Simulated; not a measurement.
# Geometry relaxation of AlNi (part 1 of 2)

The run: geometry relaxation of AlNi (slab, 4 atoms in the cell). Method and program: DFT, PBE, plane waves, PAW, no spin polarisation.

Figures and captions count atoms from 1; the log counts them from 0 in places.

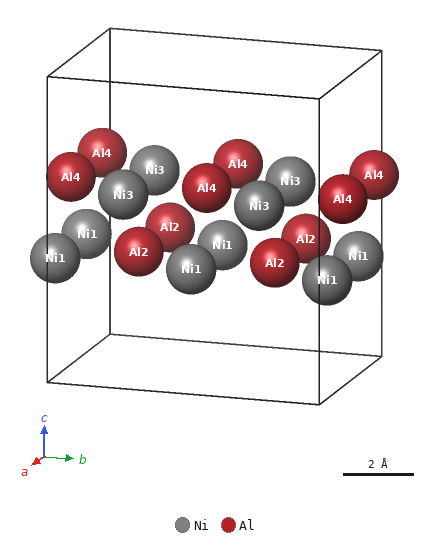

*The structure as given in the input (spheres-only view of the 2 × 2 repeat of the cell, with the vacuum cut short, seen slightly off an axis; atoms are numbered from 1 in the order of the input).*

Input file:
```yaml
crystal:
  lattice:
    - [2.893574057, 0.0, 0.0]
    - [0.0, 4.0921316751, 0.0]
    - [0.0, 0.0, 18.0461]
  atoms:
    - { symbol: Ni, position: [0.75, 0.0, 0.4433100272] }
    - { symbol: Al, position: [0.25, 0.5, 0.4433100272] }
    - { symbol: Ni, position: [0.75, 0.5, 0.5566899728] }
    - { symbol: Al, position: [0.25, 0.0, 0.5566899728] }
kpoints:
  mp_grid: { grid: [13, 9, 1] }
scf:
  occupations: { method: fermi_dirac, width: 0.1 }
hamiltonian:
  xc: pbe
  pseudopotentials: { kind: paw }
output:
  forces: true
  stress: true
  eigenvalues: true
  write_density: true
  write_potential: true
  elf: true
  volumetric_format: npy
relax:
  f_tol: 0.05
  max_steps: 40
  max_displacement: 0.05
efield:
  axis: 3
  amplitude: 0
  dipole_correction: true
```

Hardware: 2 threads of Arm Neoverse V1, 24 GiB of memory available, shared host.

Launched with:
```bash
dft run input.yaml --threads 2 --pin off --max-ram 6144MiB --backend cpu --events-out ev --progress --plain --runs-dir out
```

Output:
```
Warning: output.stress: scf.convergence.dr2_threshold = 1e-7 eV (the SCF's general default) is looser than the 4e-10 eV advised for a printed stress (1e-10 eV for each atom of the cell: 4). What an SCF threshold leaves in a stress goes as its square root, and in the free energy as the threshold itself, and one threshold admits the most on a small cell: of the crystals measured, under no hybrid functional and no lock of the moments, on runs that ended without the residual-converged pass, on stresses that held no estimate of that error, the worst erred by over 100 MPa in a component at 1e-7 eV an atom and by under 5 at 1e-10. Every solve of this run answers to scf.convergence.dr2_threshold, and the tensor of one is reported: a single SCF on the reported geometry and on this run's grids (its basis.xc_grid and basis.ecutrho_ratio typed), with scf.convergence.dr2_threshold at 4e-10 eV or tighter, prints it and tightens no other solve. Else set scf.convergence.dr2_threshold to 4e-10 eV or tighter. The threshold is an SCF's pass mark: one that does not reach it within its budget of iterations ends unconverged, or closes short of it on a stop that the run arms, and scf.convergence.dr2_threshold's page says what that costs each kind of run
Engine: dft, aarch64-unknown-linux-gnu
Pseudopotentials: kind: paw
Pseudopotential: Ni, paw, valence charge 18, recommended cutoff 420 eV (normal), Ni.paw
Pseudopotential: Al, paw, valence charge 3, recommended cutoff 420 eV (normal), Al.paw
Functional definition: PBE
  parameter kappa = 0.804
  parameter beta = 0.06672455060314922
  exchange = pbe_x(kappa = kappa, mu = beta*pi^2/3)
  correlation = pbe_c(beta = beta)
Crystal: 4 atoms, lattice volume = 213.682 Å³
Basis set: ecut = 420 eV, 4181 PW (Γ), exchange–correlation on 40×60×250 points (8 copies of the dense FFT grid, shifted against one another)
Bands: 26, of which v1, the nominal top of the filled ones, is band 21 counted from 1 (20 counted from 0)
Symmetry: 4 space group operations
k-points: 35 of 117
Non-local potential: Ni, projectors of the file, l = 0: 3, l = 1: 2, l = 2: 3, l = 3: 1
Non-local potential: Al, projectors of the file, l = 0: 2, l = 1: 2, l = 2: 1
PAW form: soft (Blöchl's): semilocal exchange-correlation on the pseudo side does not see the compensation charge
PAW one-centre angular grid: Ni, 590 points (default); XC on 64 Gauss nodes
PAW one-centre angular grid: Al, 110 points (default); XC on 64 Gauss nodes
Initial density: superposition of atomic densities (neutral atoms: chi_scale 0, normalization atom), corrected by the library's trained network
Initial wavefunctions: pseudopotential atomic-orbital guess
Functional: x = pbe(κ = 0.804, μ = 0.2195149727645171), c = pbe(β = 0.06672455060314922)
SCF iter   1: F=—  HF=-12754.677811 eV  |F-HF|=—  |Δ(HF+E_count)|=         —  Δρ=4.68e-3  dr2=2.94e-2  ethr=1.77e-3  p=0.000 e·Å  D=8.98e-15 V/Å  ΔV_dip=-0.00 eV  dr2_dipole=6.08e-9  V_vac-E_F(+/−)=4.83/4.83 eV  ⟨swp⟩=10.0  Hψ=5153  notcnv=0
efield: sawtooth ramp at fractional position 0.9500 (placed from the atoms, in the widest stretch of the axis that holds none; the zero of the levels goes with the place), width 0.1000; the density the first Hamiltonian is built on has a dipole p = 0.000 e·Å; the dipole correction subtracts the counter field D = 8.98e-15 V/Å, which shifts the + side's vacuum level by -0.00 eV against the − side's; the planar-averaged density in the ramp window peaks in size at 6.2e-5 e/Å³
preconditioner: auto → LDOS  [metal: Δε(μ)=0.054 eV  Ē_g=5.388 eV  σ=0.100 eV  W_gap=0.13  n_scr=28 (ndim 8)  ℏωp=13.0 eV  f_vac=0.658  D(μ)=2.69/eV (n_scr^D=8)  β→1.0]
SCF iter   2: F=—  HF=-12754.678957 eV  |F-HF|=—  |Δ(HF+E_count)|=   1.15e-3  Δρ=3.73e-3  dr2=1.71e-2  ethr=7.00e-5  p=-0.000 e·Å  D=-6.59e-5 V/Å  ΔV_dip=0.00 eV  dr2_dipole=5.38e-8  V_vac-E_F(+/−)=4.83/4.83 eV  ⟨swp⟩=2.5  Hψ=1826  notcnv=0
SCF iter   3: F=—  HF=-12754.678515 eV  |F-HF|=—  |Δ(HF+E_count)|=   4.42e-4  Δρ=2.12e-3  dr2=6.55e-3  ethr=4.07e-5  p=0.000 e·Å  D=2.32e-5 V/Å  ΔV_dip=-0.00 eV  dr2_dipole=3.08e-9  V_vac-E_F(+/−)=4.80/4.80 eV  ⟨swp⟩=2.0  Hψ=1435  notcnv=0
SCF iter   4: F=—  HF=-12754.677959 eV  |F-HF|=—  |Δ(HF+E_count)|=   5.56e-4  Δρ=7.57e-4  dr2=9.21e-4  ethr=1.56e-5  p=-0.000 e·Å  D=-3.51e-7 V/Å  ΔV_dip=0.00 eV  dr2_dipole=2.18e-8  V_vac-E_F(+/−)=4.81/4.81 eV  ⟨swp⟩=1.6  Hψ=1123  notcnv=0
SCF iter   5: F=—  HF=-12754.677906 eV  |F-HF|=—  |Δ(HF+E_count)|=   5.32e-5  Δρ=1.10e-4  dr2=1.96e-5  ethr=2.19e-6  p=-0.000 e·Å  D=-2.61e-6 V/Å  ΔV_dip=0.00 eV  dr2_dipole=5.98e-9  V_vac-E_F(+/−)=4.81/4.81 eV  ⟨swp⟩=1.8  Hψ=1141  notcnv=0
SCF iter   6: F=-12754.677928 eV  HF=-12754.677927 eV  |F-HF|=7.79e-7  |Δ(HF+E_count)|=   2.18e-5  Δρ=4.46e-5  dr2=2.48e-6  ethr=4.67e-8  p=-0.000 e·Å  D=-6.32e-6 V/Å  ΔV_dip=0.00 eV  dr2_dipole=1.13e-9  V_vac-E_F(+/−)=4.82/4.82 eV  ⟨swp⟩=17.7  Hψ=10310  notcnv=0
SCF 1 converged in 6 iterations: F = -12754.677928 eV  dr2 = 2.48e-6
  greatest PAW one-centre occupation: 1.001 electrons in one spin orbital (limit 2), on the Ni atom at site 0 (counted from 0), in its partial waves of l = 1
relax step   1: F+E_penalty+E_count = -12754.67792827 eV  Δ(F+E_penalty+E_count) = +0.000e0 eV  max|allowed force component| = 2.746e-1 eV/Å  Δτ_max = 0.0000 Å  (6 SCF iters, dr2 threshold 6.25e-5 eV, accepted)
Initial density: handed on by an earlier stage of this run
Initial wavefunctions: those handed on with the density
iter 1 solved again at ethr=2.54e-5 eV; its pass at ethr=3.10e-3 eV (dr2=1.07e-2 eV) is discarded
SCF iter   1: F=—  HF=-12754.695569 eV  |F-HF|=—  |Δ(HF+E_count)|=         —  Δρ=2.35e-3  dr2=1.15e-2  ethr=2.54e-5  p=-0.000 e·Å  D=-6.32e-6 V/Å  ΔV_dip=0.00 eV  dr2_dipole=1.18e-9  V_vac-E_F(+/−)=4.80/4.80 eV  ⟨swp⟩=2.0  Hψ=3705  notcnv=0
efield: sawtooth ramp at fractional position 0.9500 (handed on by an earlier solve), width 0.1000; the density the first Hamiltonian is built on has a dipole p = -0.000 e·Å; the dipole correction subtracts the counter field D = -6.32e-6 V/Å, which shifts the + side's vacuum level by +0.00 eV against the − side's; the planar-averaged density in the ramp window peaks in size at 2.9e-6 e/Å³
preconditioner: auto → LDOS  [metal: Δε(μ)=0.094 eV  Ē_g=5.419 eV  σ=0.100 eV  W_gap=0.23  n_scr=28 (ndim 8)  ℏωp=13.0 eV  f_vac=0.660  D(μ)=2.62/eV (n_scr^D=8)  β→1.0]
SCF iter   2: F=—  HF=-12754.697587 eV  |F-HF|=—  |Δ(HF+E_count)|=   2.02e-3  Δρ=3.08e-3  dr2=2.13e-2  ethr=2.54e-5  p=0.000 e·Å  D=1.83e-5 V/Å  ΔV_dip=-0.00 eV  dr2_dipole=1.76e-8  V_vac-E_F(+/−)=4.78/4.78 eV  ⟨swp⟩=2.4  Hψ=1754  notcnv=0
SCF iter   3: F=—  HF=-12754.693665 eV  |F-HF|=—  |Δ(HF+E_count)|=   3.92e-3  Δρ=4.68e-4  dr2=7.14e-4  ethr=2.54e-5  p=0.000 e·Å  D=7.13e-6 V/Å  ΔV_dip=-0.00 eV  dr2_dipole=3.83e-9  V_vac-E_F(+/−)=4.79/4.79 eV  ⟨swp⟩=2.1  Hψ=1399  notcnv=0
SCF iter   4: F=—  HF=-12754.693665 eV  |F-HF|=—  |Δ(HF+E_count)|=   5.71e-7  Δρ=1.68e-4  dr2=2.10e-5  ethr=1.70e-6  p=-0.000 e·Å  D=-3.85e-6 V/Å  ΔV_dip=0.00 eV  dr2_dipole=4.36e-11  V_vac-E_F(+/−)=4.80/4.80 eV  ⟨swp⟩=2.0  Hψ=1384  notcnv=0
SCF iter   5: F=-12754.693701 eV  HF=-12754.693698 eV  |F-HF|=2.96e-6  |Δ(HF+E_count)|=   3.36e-5  Δρ=5.38e-5  dr2=4.47e-6  ethr=1.12e-8  p=0.000 e·Å  D=3.88e-6 V/Å  ΔV_dip=-0.00 eV  dr2_dipole=9.92e-10  V_vac-E_F(+/−)=4.80/4.80 eV  ⟨swp⟩=17.8  Hψ=10514  notcnv=0
SCF 2 converged in 5 iterations: F = -12754.693701 eV  dr2 = 4.47e-6
  greatest PAW one-centre occupation: 1.001 electrons in one spin orbital (limit 2), on the Ni atom at site 2 (counted from 0), in its partial waves of l = 1
relax step   2: F+E_penalty+E_count = -12754.69370135 eV  Δ(F+E_penalty+E_count) = -1.577e-2 eV  max|allowed force component| = 1.701e-1 eV/Å  Δτ_max = 0.0322 Å  (5 SCF iters, dr2 threshold 4.71e-6 eV, accepted)
SCF iter   1: F=—  HF=-12754.708700 eV  |F-HF|=—  |Δ(HF+E_count)|=         —  Δρ=3.04e-3  dr2=1.98e-2  ethr=6.48e-4  p=0.000 e·Å  D=3.89e-6 V/Å  ΔV_dip=-0.00 eV  dr2_dipole=2.89e-9  V_vac-E_F(+/−)=4.77/4.77 eV  ⟨swp⟩=4.3  Hψ=2772  notcnv=0
efield: sawtooth ramp at fractional position 0.9500 (handed on by an earlier solve), width 0.1000; the density the first Hamiltonian is built on has a dipole p = 0.000 e·Å; the dipole correction subtracts the counter field D = 3.89e-6 V/Å, which shifts the + side's vacuum level by -0.00 eV against the − side's; the planar-averaged density in the ramp window peaks in size at 6.2e-6 e/Å³
preconditioner: auto → LDOS  [metal: Δε(μ)=0.047 eV  Ē_g=5.424 eV  σ=0.100 eV  W_gap=0.12  n_scr=28 (ndim 8)  ℏωp=13.0 eV  f_vac=0.659  D(μ)=2.66/eV (n_scr^D=8)  β→1.0]
SCF iter   2: F=—  HF=-12754.709713 eV  |F-HF|=—  |Δ(HF+E_count)|=   1.01e-3  Δρ=3.25e-3  dr2=3.02e-2  ethr=4.70e-5  p=-0.000 e·Å  D=-1.36e-5 V/Å  ΔV_dip=0.00 eV  dr2_dipole=2.40e-8  V_vac-E_F(+/−)=4.73/4.73 eV  ⟨swp⟩=3.1  Hψ=2243  notcnv=0
SCF iter   3: F=—  HF=-12754.703998 eV  |F-HF|=—  |Δ(HF+E_count)|=   5.71e-3  Δρ=2.18e-3  dr2=6.37e-3  ethr=4.70e-5  p=0.000 e·Å  D=1.13e-5 V/Å  ΔV_dip=-0.00 eV  dr2_dipole=3.66e-8  V_vac-E_F(+/−)=4.76/4.76 eV  ⟨swp⟩=2.0  Hψ=1540  notcnv=0
SCF iter   4: F=—  HF=-12754.703243 eV  |F-HF|=—  |Δ(HF+E_count)|=   7.55e-4  Δρ=2.67e-4  dr2=1.36e-4  ethr=1.52e-5  p=-0.000 e·Å  D=-2.18e-6 V/Å  ΔV_dip=0.00 eV  dr2_dipole=3.50e-11  V_vac-E_F(+/−)=4.77/4.77 eV  ⟨swp⟩=2.5  Hψ=1343  notcnv=0
SCF iter   5: F=—  HF=-12754.703267 eV  |F-HF|=—  |Δ(HF+E_count)|=   2.38e-5  Δρ=3.92e-5  dr2=4.42e-6  ethr=3.24e-7  p=0.000 e·Å  D=3.06e-6 V/Å  ΔV_dip=-0.00 eV  dr2_dipole=3.43e-9  V_vac-E_F(+/−)=4.77/4.77 eV  ⟨swp⟩=2.1  Hψ=1376  notcnv=0
SCF iter   6: F=—  HF=-12754.703386 eV  |F-HF|=—  |Δ(HF+E_count)|=   1.20e-4  Δρ=5.48e-5  dr2=4.33e-6  ethr=1.05e-8  p=-0.000 e·Å  D=-6.48e-6 V/Å  ΔV_dip=0.00 eV  dr2_dipole=5.51e-9  V_vac-E_F(+/−)=4.77/4.77 eV  ⟨swp⟩=2.4  Hψ=1749  notcnv=0
SCF iter   7: F=—  HF=-12754.703386 eV  |F-HF|=—  |Δ(HF+E_count)|=   1.73e-7  Δρ=3.69e-5  dr2=1.94e-6  ethr=1.03e-8  p=0.000 e·Å  D=8.33e-6 V/Å  ΔV_dip=-0.00 eV  dr2_dipole=4.31e-9  V_vac-E_F(+/−)=4.77/4.77 eV  ⟨swp⟩=2.2  Hψ=1260  notcnv=0
SCF iter   8: F=-12754.703387 eV  HF=-12754.703387 eV  |F-HF|=2.14e-7  |Δ(HF+E_count)|=   6.22e-8  Δρ=2.63e-6  dr2=7.30e-9  ethr=2.38e-10  p=0.000 e·Å  D=1.22e-6 V/Å  ΔV_dip=-0.00 eV  dr2_dipole=3.05e-12  V_vac-E_F(+/−)=4.77/4.77 eV  ⟨swp⟩=11.5  Hψ=8302  notcnv=0
SCF 3 converged in 8 iterations: F = -12754.703387 eV  dr2 = 7.30e-9
relax step   3: F+E_penalty+E_count = -12754.70338672 eV  Δ(F+E_penalty+E_count) = -9.685e-3 eV  max|allowed force component| = 1.513e-2 eV/Å  Δτ_max = 0.0487 Å  (8 SCF iters, accepted)
```

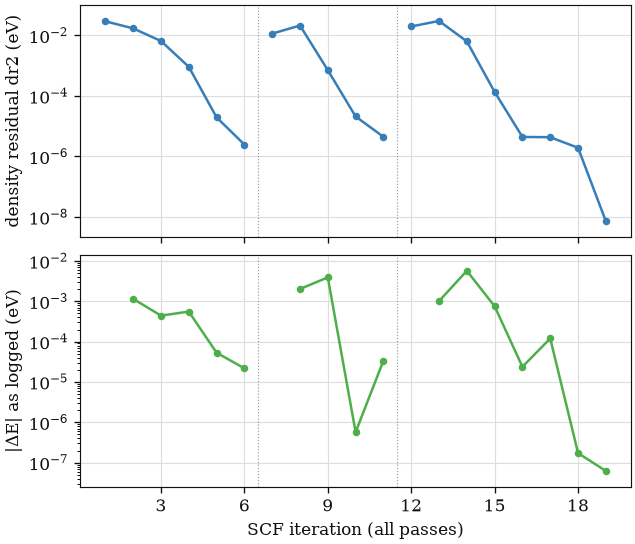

*Convergence of the self-consistent field: density residual dr2 and size of the energy change against the SCF iteration. The dotted lines part the SCF passes of the relaxation: geometry steps, rejected trials and re-solves on a re-selected basis.*

The passes take 6, 5 and 8 iterations.

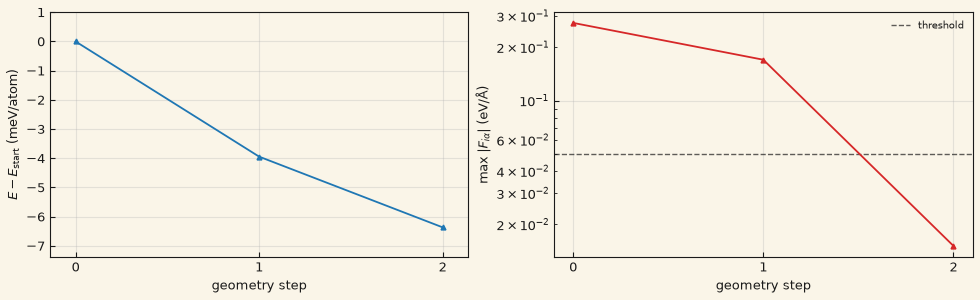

*Progress of the relaxation, step by step (the first geometry is step 0 here and step 1 in the log).*

Cost: the run behind this (4 atoms in its input) needed 32 s on 2 threads of Arm Neoverse V1. The machine was shared with other jobs. The program was a development build.
